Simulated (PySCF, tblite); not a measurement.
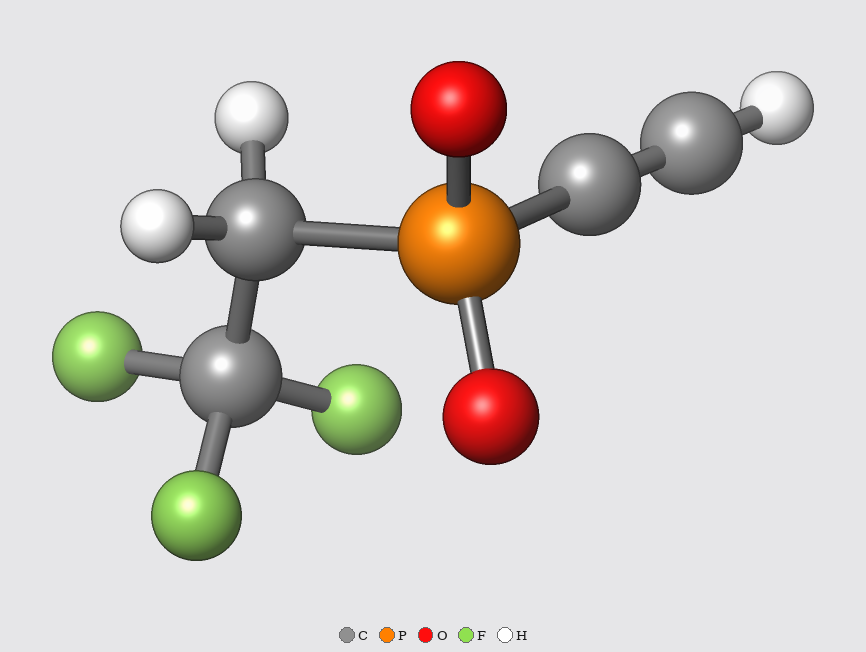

Rendered structure (ball-and-stick style). Every bond is drawn as one stick, whatever its order.

The species has charge −1 and is a spin singlet. The geometry was computed by an optimisation with GFN2-xTB. A GFN2-xTB frequency run at this geometry shows a minimum.

What does the picture show?

The species is C₄H₃F₃O₂P⁻. As SMILES it reads `C#C[P@@](=O)([O-])CC(F)(F)F`. It has no ring. Among its groups: alkyne, C–F bond. The point group is C1. Coordination, clear cases only: 1 C linear; 1 P tetrahedral; 2 C tetrahedral.

The parts below concern this one geometry. Atoms keep their numbers from picture to picture.

## NMR shielding

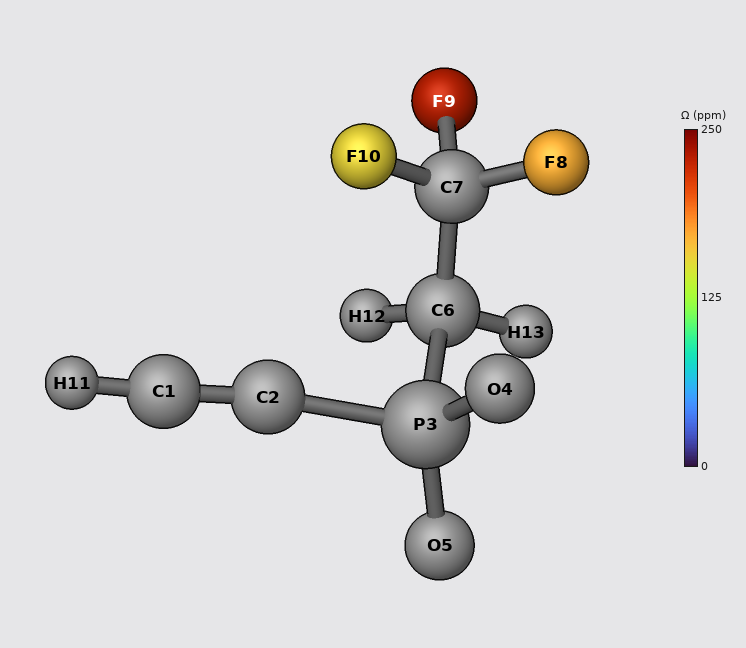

The F atoms are coloured by the span of their shielding tensor. A GFN2-xTB frequency run at this geometry shows a minimum. Level of theory: GIAO PBE0/pcSseg-1 NMR shielding, non-relativistic, gas phase (PySCF 2.14.0). Principal shieldings σ11 ≤ σ22 ≤ σ33, span Ω = σ33 − σ11, skew κ = 3(σiso − σ22)/Ω.

Which F atom has the most anisotropic shielding?

F9, with a span of 228 ppm.

Give the shielding tensors of the F atoms.

| atom | σ11 | σ22 | σ33 | σiso | Ω | κ |
| --- | --- | --- | --- | --- | --- | --- |
| F8 | 163.9 | 251.1 | 334.1 | 249.7 | 170.2 | −0.02 |
| F9 | 129.5 | 199.6 | 357.1 | 228.7 | 227.5 | 0.38 |
| F10 | 168.7 | 260.8 | 322.8 | 250.8 | 154.1 | −0.20 |

Shieldings and span in ppm.

## Bond orders

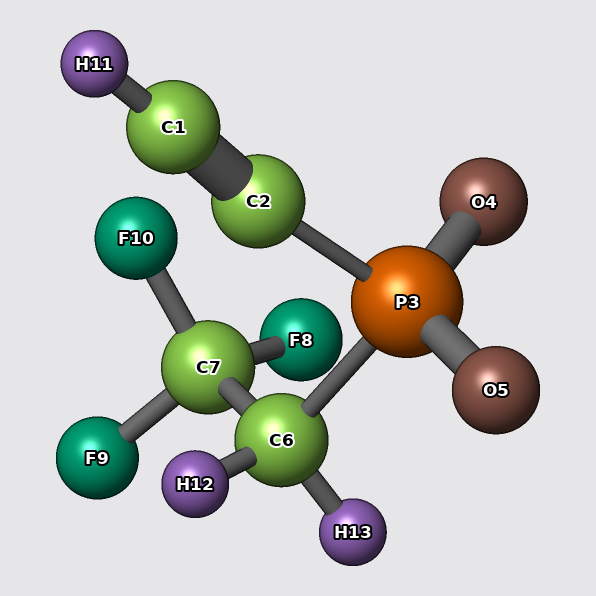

The thickness of each stick grows with its Mayer bond order. A GFN2-xTB frequency run at this geometry shows a minimum. Method: PBE0/pcSseg-1 (PySCF 2.14.0).

Which bond has the highest Mayer bond order?

C1–C2, 2.67, at a length of 1.200 Å.

List the Mayer bond orders of C1–C2, C1–H11, C2–P3, P3–O4, P3–O5, P3–C6, C6–C7, C6–H12, C6–H13, C7–F8, C7–F9, C7–F10.

```csv
bond,Mayer order,length (Å)
C1–C2,2.67,1.200
C1–H11,1.11,1.053
C2–P3,0.69,1.807
P3–O4,1.81,1.480
P3–O5,1.79,1.484
P3–C6,0.81,1.891
C6–C7,1.02,1.484
C6–H12,0.93,1.089
C6–H13,0.93,1.091
C7–F8,1.01,1.336
C7–F9,0.93,1.381
C7–F10,1.00,1.337
```

## Quadrupole coupling

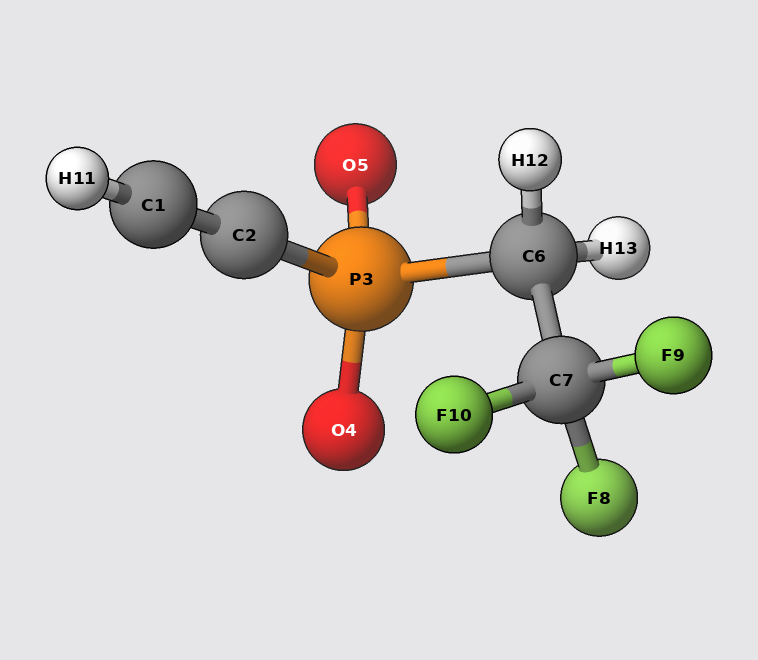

A GFN2-xTB frequency run at this geometry shows a minimum. Electric field gradients from the ground-state density, PBE0/pcSseg-1 (PySCF 2.14.0), non-relativistic apart from any core potentials.

Give the largest field-gradient component, the quadrupole coupling constant and the asymmetry for 17O at O4 (Q = −25.6 mb), 17O at O5 (Q = −25.6 mb), 2H at H11 (Q = 2.86 mb), 2H at H12 (Q = 2.86 mb), 2H at H13 (Q = 2.86 mb).

| atom | V_zz (a.u.) | e²qQ/h (MHz) | η |
| --- | --- | --- | --- |
| O4 | 0.763 | −4.59 | 0.08 |
| O5 | 0.781 | −4.70 | 0.10 |
| H11 | 0.396 | 0.266 | 0.01 |
| H12 | 0.313 | 0.210 | 0.05 |
| H13 | 0.310 | 0.209 | 0.05 |

## Electronic properties

A GFN2-xTB frequency run at this geometry shows a minimum. Level of theory: PBE0/pcSseg-1, gas phase (PySCF 2.14.0).

Estimate the HOMO energy (Kohn–Sham orbital).

−2.73 eV.

The geometry is semi-empirical. Around P such bond lengths and angles can be off by a tenth of an ångström or more and by several degrees, and values that hang on the shape move with them.

One of the runs behind this, the PBE0/pcSseg-1 NMR shielding run (13 atoms in its input), took 88 s of wall time on one thread (processor not recorded).
